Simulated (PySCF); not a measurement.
# C₇H₇NO₂: NMR shifts and electronic excitations in gas and solvents

Aim: compute the NMR shifts and electronic excitations of C₇H₇NO₂ (`CC(=O)Oc1ccccn1`), and see what a dielectric continuum does where one was used.

Computed with PySCF 2.14.0, with density-fitted response routines of our own, on a single molecule, in the gas phase or a continuum. Atoms count from 0, in the outputs and in this text.

**1. Starting geometry**

17 atoms, charge 0, multiplicity 1; geometry from: GFN2-xTB. The atoms were then displaced at random by about 0.01 Å, so the start is not that level's minimum.

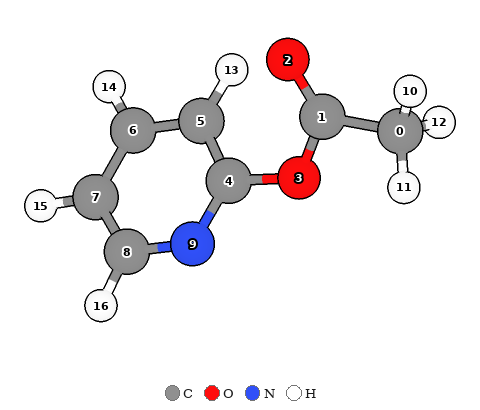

The starting geometry (carbon grey, oxygen red, nitrogen blue, hydrogen white), atoms numbered.

**2. Relaxing the molecule at PBE0-D3(BJ)/def2-SVP**

Job settings and geometry (Å):

```
{"job": {"xc": "PBE0", "basis": "def2-SVP", "d3": "d3bj", "grid": 1, "shake": 0.01, "kind": "geom"}, "charge": 0, "multiplicity": 1}
C      3.370230    -0.512220    -0.113050
C      1.993260    -0.044880     0.366270
O      1.774440     0.633110     1.329010
O      1.072440    -0.511060    -0.456210
C     -0.297040    -0.232830    -0.262120
C     -0.751470     1.037900     0.127600
C     -2.105300     1.204260     0.258470
C     -2.947380     0.146390    -0.009900
C     -2.398260    -1.057860    -0.370310
N     -1.096070    -1.247520    -0.497830
H      4.051210    -0.462720     0.712280
H      3.288550    -1.482820    -0.534640
H      3.653740     0.208380    -0.905230
H     -0.074290     1.839950     0.331460
H     -2.515450     2.154730     0.557290
H     -4.033030     0.257470     0.092710
H     -3.002080    -1.918440    -0.615630
```

Started as:

```console
> OMP_NUM_THREADS=1 python probes_run.py task.json out
```

One launch serves the whole session: the jobs run in the order shown.

The program printed:

```text
step   0  E = -475.29165179  max force = 0.042678
step   1  E = -475.29690941  max force = 0.012181
step   2  E = -475.29723209  max force = 0.005462
step   3  E = -475.29734614  max force = 0.004476
step   4  E = -475.29759774  max force = 0.003381
step   5  E = -475.29775372  max force = 0.002577
step   6  E = -475.29779486  max force = 0.001544
step   7  E = -475.29779041  max force = 0.001988
step   8  E = -475.29781860  max force = 0.000486
step   9  E = -475.29783347  max force = 0.000583
step  10  E = -475.29785210  max force = 0.000653
step  11  E = -475.29788172  max force = 0.000626
step  12  E = -475.29792245  max force = 0.000281
step  13  E = -475.29796154  max force = 0.000901
step  14  E = -475.29799737  max force = 0.001065
step  15  E = -475.29803189  max force = 0.001177
step  16  E = -475.29805344  max force = 0.000508
step  17  E = -475.29806052  max force = 0.000241
optimisation converged
```

Run time: 4.2 min. Hardware: 1 thread of Intel Xeon Platinum 8375C at 2.90GHz, shared host; peak memory 0.72 GiB.

The steps of the relaxation:

```
step  energy from step 0 (eV)  largest force component (eV/Å)
   0                   0.0000                          2.1946
   1                  -0.1431                          0.6264
   2                  -0.1518                          0.2809
   3                  -0.1550                          0.2302
   4                  -0.1618                          0.1739
   5                  -0.1660                          0.1325
   6                  -0.1672                          0.0794
   7                  -0.1670                          0.1022
   8                  -0.1678                          0.0250
   9                  -0.1682                          0.0300
  10                  -0.1687                          0.0336
  11                  -0.1695                          0.0322
  12                  -0.1706                          0.0144
  13                  -0.1717                          0.0463
  14                  -0.1727                          0.0548
  15                  -0.1736                          0.0605
  16                  -0.1742                          0.0261
  17                  -0.1744                          0.0124
```

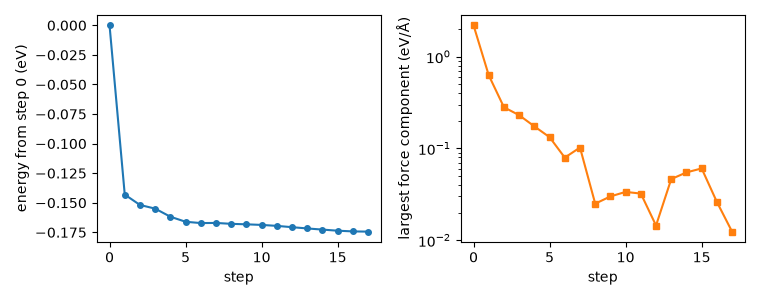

Energy and largest force along the relaxation.

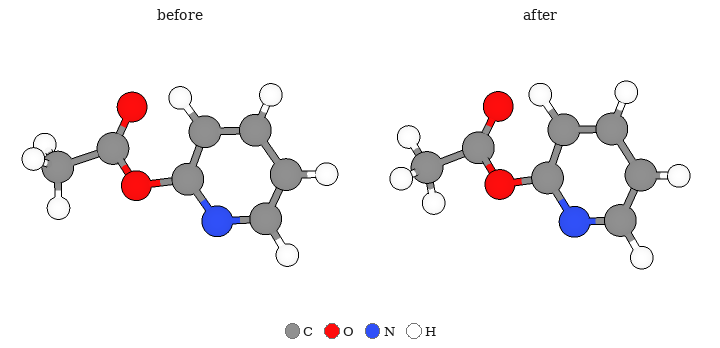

Before and after, at one scale.

Close pairs (by a distance rule), those that changed most:

| bond | before (Å) | after (Å) | change (Å) |
| --- | --- | --- | --- |
| C0–H11 | 1.061 | 1.100 | +0.038 |
| C1–O3 | 1.320 | 1.357 | +0.037 |
| O3–C4 | 1.411 | 1.374 | -0.036 |
| C0–C1 | 1.531 | 1.498 | -0.034 |
| C0–H10 | 1.071 | 1.095 | +0.024 |
| C7–C8 | 1.372 | 1.392 | +0.020 |
| C5–C6 | 1.370 | 1.390 | +0.020 |
| C5–H13 | 1.069 | 1.088 | +0.019 |

The end geometry stands in the next job.

```csv
at the end point,value
point group (found at 0.08 Å tolerance),C1
"rotational constants (GHz, main isotopes)","3.788, 0.843, 0.716"
dipole moment (D),1.19
```

**3. NMR shieldings: PBE0/pcSseg-1 in acetone**

Job settings and geometry (Å):

```
{"job": {"kind": "nmr", "xc": "PBE0", "basis": "pcSseg-1", "solvent": "acetone", "pop": true}, "charge": 0, "multiplicity": 1}
C      3.298549    -0.744716     0.231635
C      1.961600    -0.167353     0.580748
O      1.717326     0.520668     1.530110
O      1.044335    -0.550225    -0.343367
C     -0.281037    -0.192201    -0.277381
C     -0.701478     1.074985     0.139253
C     -2.066444     1.334477     0.095988
C     -2.941392     0.346007    -0.351836
C     -2.397419    -0.875045    -0.740930
N     -1.093676    -1.136995    -0.703145
H      4.050120    -0.387543     0.943779
H      3.241970    -1.842750     0.259302
H      3.572960    -0.460732    -0.794415
H      0.011784     1.814985     0.495866
H     -2.442654     2.310454     0.411925
H     -4.018525     0.515880    -0.398800
H     -3.043877    -1.683344    -1.100907
```

Level: GIAO PBE0/pcSseg-1 NMR shielding, non-relativistic, IEF-PCM acetone.

The program printed:

```text
coarse grid: 15176 points
cycle   1  E = -475.3526677392  dE =  1.915e+00  |g| = 9.071e-01  |ddm| = 3.932e+00
cycle   2  E = -475.0852547967  dE =  2.674e-01  |g| = 1.513e+00  |ddm| = 1.497e+00
cycle   3  E = -475.4997840818  dE = -4.145e-01  |g| = 2.293e-01  |ddm| = 1.021e+00
cycle   4  E = -475.5089109091  dE = -9.127e-03  |g| = 7.137e-02  |ddm| = 1.909e-01
cycle   5  E = -475.5096829917  dE = -7.721e-04  |g| = 2.001e-02  |ddm| = 4.756e-02
cycle   6  E = -475.5097660513  dE = -8.306e-05  |g| = 4.770e-03  |ddm| = 1.577e-02
cycle   7  E = -475.5097704648  dE = -4.414e-06  |g| = 1.578e-03  |ddm| = 4.466e-03
final grid: 149472 points
cycle   8  E = -475.5879200843  dE = -2.384e-05  |g| = 1.388e-02  |ddm| = 3.603e-02
cycle   9  E = -475.5878751615  dE =  4.492e-05  |g| = 2.116e-02  |ddm| = 2.186e-02
cycle  10  E = -475.5879558869  dE = -8.073e-05  |g| = 1.462e-03  |ddm| = 1.296e-02
cycle  11  E = -475.5879562981  dE = -4.112e-07  |g| = 4.173e-04  |ddm| = 1.157e-03
cycle  12  E = -475.5879563250  dE = -2.688e-08  |g| = 1.657e-04  |ddm| = 3.686e-04
cycle  13  E = -475.5879563301  dE = -5.076e-09  |g| = 3.055e-05  |ddm| = 1.278e-04
cycle  14  E = -475.5879563303  dE = -1.735e-10  |g| = 1.249e-05  |ddm| = 3.047e-05
converged SCF energy = -475.5879563303

GIAO shielding tensors (ppm)
atom      isotropic    diamagn.    paramagn.     s11        s22        s33       span
  0 C      161.042     248.525     -87.483    139.003    151.725    192.399     53.396
  1 C        9.226     248.991    -239.765   -101.212     61.448     67.442    168.654
  2 O      -91.967     406.001    -497.968   -377.468   -192.069    293.635    671.103
  3 O       67.218     406.907    -339.688    -79.601    102.878    178.378    257.979
  4 C       23.107     249.893    -226.786    -77.234     47.862     98.693    175.927
  5 C       62.581     258.864    -196.283    -26.735     41.559    172.919    199.654
  6 C       37.995     252.801    -214.806    -75.216     10.470    178.731    253.947
  7 C       56.214     258.360    -202.147    -55.114     45.901    177.854    232.968
  8 C       29.914     250.538    -220.625    -75.631     20.989    144.383    220.014
  9 N      -49.531     334.607    -384.137   -298.489   -112.450    262.347    560.837
 10 H       29.242      25.628       3.614     25.039     27.711     34.975      9.936
 11 H       28.513      27.108       1.404     24.566     27.566     33.406      8.841
 12 H       28.616      27.473       1.143     25.252     27.495     33.101      7.850
 13 H       23.481      34.226     -10.745     18.669     22.627     29.147     10.478
 14 H       23.063      29.762      -6.699     19.863     23.126     26.200      6.336
 15 H       23.730      28.875      -5.145     21.111     23.813     26.266      5.155
 16 H       22.628      28.443      -5.815     18.241     23.794     25.850      7.609
```

Run time: 34 s. Hardware: 1 thread of Intel Xeon Platinum 8375C at 2.90GHz, shared host; peak memory 1.1 GiB.

The references, computed at this level on geometries of the same kind, shield at (ppm): ¹H TMS 31.24, ¹³C TMS 185.4, ¹⁵N NH3 268.4, ¹⁷O H2O 342.8. Their shielding less the atom's gives the shift. The references are single molecules in the same continuum, so shifts against H2O, NH3, PH3, H3PO4 or CFCl3 are not on the usual liquid scales and can be off by tens of ppm. Atoms listed in one row are averaged.

```
        atoms                                         environment  σ (ppm)  δ (ppm)
           C1                               ester carbonyl carbon      9.2    176.2
           C4                      aromatic carbon bearing oxygen     23.1    162.3
           C8                 aromatic CH next to a ring nitrogen     29.9    155.5
           C6                                         aromatic CH     38.0    147.4
           C7                                         aromatic CH     56.2    129.2
           C5                                         aromatic CH     62.6    122.9
           C0                       methyl carbon α to a carbonyl    161.0     24.4
          H16  hydrogen on an aromatic CH next to a ring nitrogen    22.63     8.61
          H14                          hydrogen on an aromatic CH    23.06     8.18
          H13                          hydrogen on an aromatic CH    23.48     7.76
          H15                          hydrogen on an aromatic CH    23.73     7.51
H10, H11, H12         hydrogen on a methyl carbon α to a carbonyl    28.79     2.45
           O2                               ester carbonyl oxygen    -92.0    434.7
           O3                                 ester alkoxy oxygen     67.2    275.5
           N9                         pyridine-type ring nitrogen    -49.5    318.0
```

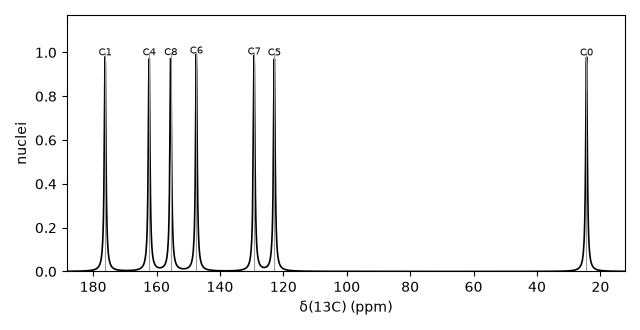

¹³C lines at the computed shifts, without couplings. Lines are broadened to a width of 0.61 ppm (Lorentzian).

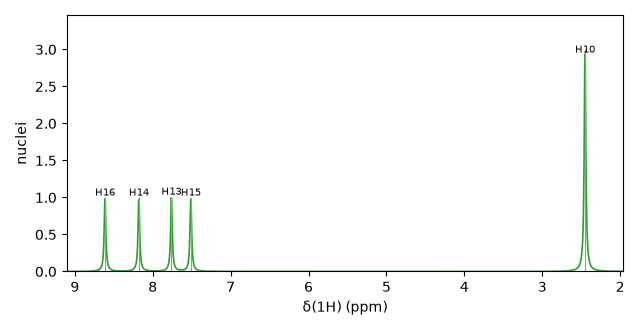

¹H lines at the computed shifts, without couplings. Lines are broadened to a width of 0.02 ppm (Lorentzian).

The run also stored atomic charges by several schemes (e):

```csv
atoms,Mulliken,IAO,Hirshfeld,ESP fit
C0,-0.25,-0.47,-0.11,-0.61
C1,0.40,0.54,0.23,0.88
O2,-0.43,-0.47,-0.27,-0.60
O3,-0.46,-0.32,-0.10,-0.61
C4,0.45,0.31,0.12,1.12
C5,-0.18,-0.20,-0.07,-0.79
C6,-0.01,-0.11,-0.02,0.29
C7,-0.19,-0.19,-0.05,-0.61
C8,0.13,-0.01,0.02,0.45
N9,-0.47,-0.32,-0.20,-0.82
```

Hirshfeld charges:

C0 -0.11; C1 0.23; O2 -0.27; O3 -0.10; C4 0.12; C5 -0.07; C6 -0.02; C7 -0.05; C8 0.02; N9 -0.20; H10 0.06; H11 0.07; H12 0.07; H13 0.05; H14 0.07; H15 0.07; H16 0.06

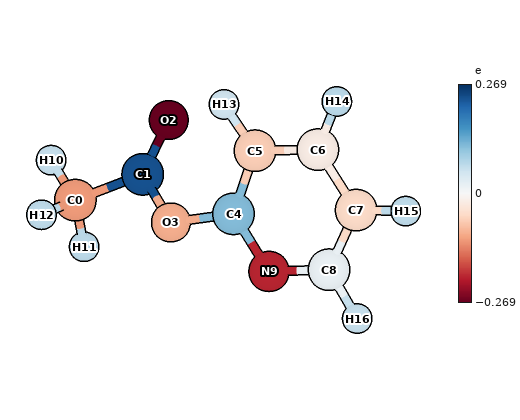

Hirshfeld charges, as colours on the atoms.

Mayer bond orders: C0–C1 1.03, C1–O2 1.97, C1–O3 1.02, O3–C4 0.91, C4–C5 1.38, C5–C6 1.43, C6–C7 1.40, C7–C8 1.42, C8–N9 1.45, N9–C4 1.49.

Ring of atoms C4, C5, C6, C7, C8, N9: NICS(0) -8.4, NICS(1) -11.1, NICS(1)zz -27.5 ppm (means of both faces).

**4. Nuclear shieldings: PBE0/pcSseg-1 in chloroform**

The job, as its differences from that of step 3:

```diff
@@ -1,2 +1,2 @@
-{"job": {"kind": "nmr", "xc": "PBE0", "basis": "pcSseg-1", "solvent": "acetone", "pop": true}, "charge": 0, "multiplicity": 1}
+{"job": {"kind": "nmr", "xc": "PBE0", "basis": "pcSseg-1", "solvent": "chloroform", "pop": false}, "charge": 0, "multiplicity": 1}
 C      3.298549    -0.744716     0.231635
```

With the program's defaults for keys left out, this is: GIAO PBE0/pcSseg-1 NMR shielding, non-relativistic, IEF-PCM chloroform.

The program printed:

```text
coarse grid: 15176 points
cycle   1  E = -475.3476723932  dE =  1.920e+00  |g| = 9.112e-01  |ddm| = 3.933e+00
cycle   2  E = -475.0645480130  dE =  2.831e-01  |g| = 1.542e+00  |ddm| = 1.537e+00
cycle   3  E = -475.4954161894  dE = -4.309e-01  |g| = 2.430e-01  |ddm| = 1.063e+00
cycle   4  E = -475.5057710838  dE = -1.035e-02  |g| = 7.378e-02  |ddm| = 2.044e-01
cycle   5  E = -475.5065910413  dE = -8.200e-04  |g| = 2.112e-02  |ddm| = 4.909e-02
cycle   6  E = -475.5066839753  dE = -9.293e-05  |g| = 5.082e-03  |ddm| = 1.672e-02
cycle   7  E = -475.5066891103  dE = -5.135e-06  |g| = 1.750e-03  |ddm| = 5.102e-03
final grid: 149472 points
cycle   8  E = -475.5848559950  dE = -2.344e-05  |g| = 1.389e-02  |ddm| = 3.585e-02
cycle   9  E = -475.5848092853  dE =  4.671e-05  |g| = 2.133e-02  |ddm| = 2.211e-02
cycle  10  E = -475.5848919844  dE = -8.270e-05  |g| = 1.553e-03  |ddm| = 1.323e-02
cycle  11  E = -475.5848924398  dE = -4.555e-07  |g| = 4.442e-04  |ddm| = 1.241e-03
cycle  12  E = -475.5848924708  dE = -3.098e-08  |g| = 1.669e-04  |ddm| = 3.886e-04
cycle  13  E = -475.5848924760  dE = -5.213e-09  |g| = 3.301e-05  |ddm| = 1.327e-04
cycle  14  E = -475.5848924762  dE = -1.977e-10  |g| = 1.469e-05  |ddm| = 3.359e-05
converged SCF energy = -475.5848924762

GIAO shielding tensors (ppm)
atom      isotropic    diamagn.    paramagn.     s11        s22        s33       span
  0 C      161.136     248.560     -87.424    138.983    152.283    192.142     53.160
  1 C        9.969     249.066    -239.096   -100.854     63.311     67.452    168.306
  2 O      -97.450     405.678    -503.128   -385.402   -199.901    292.953    678.355
  3 O       66.344     406.741    -340.397    -80.547    101.548    178.030    258.577
  4 C       22.975     249.835    -226.860    -77.447     47.690     98.682    176.129
  5 C       62.700     258.874    -196.174    -26.601     41.893    172.810    199.411
  6 C       38.823     252.901    -214.078    -74.330     12.569    178.231    252.560
  7 C       56.851     258.561    -201.710    -54.314     47.544    177.324    231.638
  8 C       30.002     250.385    -220.384    -75.780     21.752    144.032    219.812
  9 N      -53.436     334.148    -387.584   -308.211   -114.529    262.433    570.644
 10 H       29.277      25.713       3.564     25.091     27.758     34.982      9.890
 11 H       28.554      27.194       1.359     24.619     27.623     33.419      8.800
 12 H       28.688      27.588       1.100     25.340     27.593     33.132      7.792
 13 H       23.529      34.245     -10.716     18.720     22.655     29.212     10.492
 14 H       23.176      29.858      -6.682     19.995     23.233     26.300      6.305
 15 H       23.849      28.969      -5.121     21.262     23.900     26.384      5.122
 16 H       22.655      28.531      -5.876     18.301     23.744     25.919      7.618
```

It took 32 s on 1 thread of Intel Xeon Platinum 8375C at 2.90GHz, shared host; peak memory 1.1 GiB.

In short: δ C1 175.2, C4 162.2, C8 155.2, C6 146.3, H16 8.59, H14 8.07 ppm.

**5. Shielding tensors: PBE0/pcSseg-1 in water**

The job, as its differences from that of step 4:

```diff
@@ -1,2 +1,2 @@
-{"job": {"kind": "nmr", "xc": "PBE0", "basis": "pcSseg-1", "solvent": "chloroform", "pop": false}, "charge": 0, "multiplicity": 1}
+{"job": {"kind": "nmr", "xc": "PBE0", "basis": "pcSseg-1", "solvent": "water", "pop": false}, "charge": 0, "multiplicity": 1}
 C      3.298549    -0.744716     0.231635
```

Method: GIAO PBE0/pcSseg-1 NMR shielding, non-relativistic, IEF-PCM water.

The program printed:

```text
coarse grid: 15176 points
cycle   1  E = -475.3538860470  dE =  1.914e+00  |g| = 9.061e-01  |ddm| = 3.932e+00
cycle   2  E = -475.0901654208  dE =  2.637e-01  |g| = 1.507e+00  |ddm| = 1.488e+00
cycle   3  E = -475.5008521794  dE = -4.107e-01  |g| = 2.261e-01  |ddm| = 1.011e+00
cycle   4  E = -475.5097029024  dE = -8.851e-03  |g| = 7.084e-02  |ddm| = 1.878e-01
cycle   5  E = -475.5104648421  dE = -7.619e-04  |g| = 1.977e-02  |ddm| = 4.727e-02
cycle   6  E = -475.5105458270  dE = -8.098e-05  |g| = 4.714e-03  |ddm| = 1.560e-02
cycle   7  E = -475.5105501151  dE = -4.288e-06  |g| = 1.552e-03  |ddm| = 4.365e-03
final grid: 149472 points
cycle   8  E = -475.5886953495  dE = -2.393e-05  |g| = 1.387e-02  |ddm| = 3.607e-02
cycle   9  E = -475.5886508150  dE =  4.453e-05  |g| = 2.111e-02  |ddm| = 2.180e-02
cycle  10  E = -475.5887310904  dE = -8.028e-05  |g| = 1.442e-03  |ddm| = 1.290e-02
cycle  11  E = -475.5887314924  dE = -4.020e-07  |g| = 4.097e-04  |ddm| = 1.138e-03
cycle  12  E = -475.5887315182  dE = -2.577e-08  |g| = 1.655e-04  |ddm| = 3.630e-04
cycle  13  E = -475.5887315232  dE = -5.044e-09  |g| = 3.031e-05  |ddm| = 1.269e-04
cycle  14  E = -475.5887315234  dE = -1.686e-10  |g| = 1.223e-05  |ddm| = 3.026e-05
converged SCF energy = -475.5887315234

GIAO shielding tensors (ppm)
atom      isotropic    diamagn.    paramagn.     s11        s22        s33       span
  0 C      161.018     248.518     -87.500    139.007    151.586    192.461     53.454
  1 C        9.047     248.973    -239.926   -101.304     61.003     67.440    168.743
  2 O      -90.621     406.079    -496.700   -375.510   -190.158    293.803    669.313
  3 O       67.446     406.950    -339.504    -79.348    103.219    178.467    257.815
  4 C       23.142     249.907    -226.765    -77.177     47.908     98.696    175.873
  5 C       62.547     258.859    -196.312    -26.771     41.463    172.949    199.720
  6 C       37.778     252.775    -214.997    -75.446      9.925    178.857    254.303
  7 C       56.046     258.305    -202.260    -55.321     45.470    177.987    233.308
  8 C       29.895     250.579    -220.685    -75.589     20.805    144.468    220.056
  9 N      -48.531     334.726    -383.257   -296.007   -111.908    262.321    558.328
 10 H       29.233      25.608       3.625     25.026     27.700     34.973      9.947
 11 H       28.504      27.089       1.415     24.554     27.554     33.404      8.850
 12 H       28.597      27.444       1.153     25.229     27.469     33.093      7.864
 13 H       23.468      34.220     -10.752     18.655     22.619     29.129     10.474
 14 H       23.034      29.737      -6.704     19.829     23.098     26.174      6.345
 15 H       23.699      28.851      -5.151     21.072     23.791     26.235      5.164
 16 H       22.622      28.421      -5.799     18.226     23.807     25.833      7.607
```

Wall time 32 s (1 thread of Intel Xeon Platinum 8375C at 2.90GHz, shared host); peak memory 1.1 GiB.

In short: δ C1 176.5, C4 162.4, C8 155.6, C6 147.7, H16 8.62, H14 8.21 ppm.

**6. NMR shieldings: WP04/pcSseg-1 in chloroform**

The job, as its differences from that of step 5:

```diff
@@ -1,2 +1,2 @@
-{"job": {"kind": "nmr", "xc": "PBE0", "basis": "pcSseg-1", "solvent": "water", "pop": false}, "charge": 0, "multiplicity": 1}
+{"job": {"kind": "nmr", "xc": "WP04", "basis": "pcSseg-1", "solvent": "chloroform", "pop": false}, "charge": 0, "multiplicity": 1}
 C      3.298549    -0.744716     0.231635
```

Method: GIAO WP04/pcSseg-1 NMR shielding, non-relativistic, IEF-PCM chloroform.

The program printed:

```text
coarse grid: 15176 points
cycle   1  E = -486.3535708440  dE =  1.777e+00  |g| = 1.325e+00  |ddm| = 4.022e+00
cycle   2  E = -485.6389540517  dE =  7.146e-01  |g| = 2.306e+00  |ddm| = 2.298e+00
cycle   3  E = -486.6234193876  dE = -9.845e-01  |g| = 4.837e-01  |ddm| = 1.704e+00
cycle   4  E = -486.6664654019  dE = -4.305e-02  |g| = 1.587e-01  |ddm| = 3.955e-01
cycle   5  E = -486.6700093568  dE = -3.544e-03  |g| = 5.723e-02  |ddm| = 1.116e-01
cycle   6  E = -486.6706783857  dE = -6.690e-04  |g| = 1.212e-02  |ddm| = 4.368e-02
cycle   7  E = -486.6707068029  dE = -2.842e-05  |g| = 5.459e-03  |ddm| = 1.360e-02
cycle   8  E = -486.6707139520  dE = -7.149e-06  |g| = 1.373e-03  |ddm| = 5.023e-03
final grid: 149472 points
cycle   9  E = -486.7868172486  dE = -5.686e-05  |g| = 1.181e-02  |ddm| = 4.484e-02
cycle  10  E = -486.7867692295  dE =  4.802e-05  |g| = 1.990e-02  |ddm| = 2.051e-02
cycle  11  E = -486.7868445642  dE = -7.533e-05  |g| = 2.652e-03  |ddm| = 1.287e-02
cycle  12  E = -486.7868459324  dE = -1.368e-06  |g| = 6.547e-04  |ddm| = 1.933e-03
cycle  13  E = -486.7868460007  dE = -6.825e-08  |g| = 2.640e-04  |ddm| = 5.992e-04
cycle  14  E = -486.7868460132  dE = -1.253e-08  |g| = 7.062e-05  |ddm| = 1.983e-04
cycle  15  E = -486.7868460141  dE = -8.788e-10  |g| = 2.885e-05  |ddm| = 6.780e-05
converged SCF energy = -486.7868460141

GIAO shielding tensors (ppm)
atom      isotropic    diamagn.    paramagn.     s11        s22        s33       span
  0 C      147.536     248.679    -101.143    126.950    138.222    177.435     50.485
  1 C       -4.009     251.307    -255.317   -116.182     50.709     53.445    169.628
  2 O      -98.091     408.044    -506.135   -373.205   -205.675    284.607    657.813
  3 O       54.742     409.262    -354.521    -94.466     92.105    166.585    261.051
  4 C        8.685     252.758    -244.073    -91.044     33.705     83.393    174.438
  5 C       50.135     259.524    -209.389    -39.025     29.254    160.174    199.199
  6 C       27.366     253.648    -226.282    -85.415      2.922    164.593    250.008
  7 C       44.825     258.049    -213.224    -65.477     35.136    164.817    230.295
  8 C       18.358     251.740    -233.382    -88.151     11.648    131.578    219.729
  9 N      -65.782     335.066    -400.848   -317.052   -126.246    245.950    563.002
 10 H       29.504      25.260       4.244     25.643     28.234     34.634      8.991
 11 H       28.874      27.685       1.189     25.236     28.074     33.312      8.077
 12 H       28.987      28.180       0.807     25.920     28.027     33.015      7.095
 13 H       24.073      35.405     -11.332     19.455     23.090     29.675     10.219
 14 H       23.797      30.176      -6.379     20.750     23.649     26.993      6.243
 15 H       24.410      28.750      -4.341     21.835     24.313     27.081      5.247
 16 H       23.237      28.731      -5.494     19.121     24.068     26.523      7.402
```

Run time: 33 s. Hardware: 1 thread of Intel Xeon Platinum 8375C at 2.90GHz, shared host; peak memory 1.1 GiB.

Key values: δ C1 177.1, C4 164.4, C8 154.8, C6 145.7, H16 8.31, H14 7.75 ppm.

(Continued in part 2 of 2.)
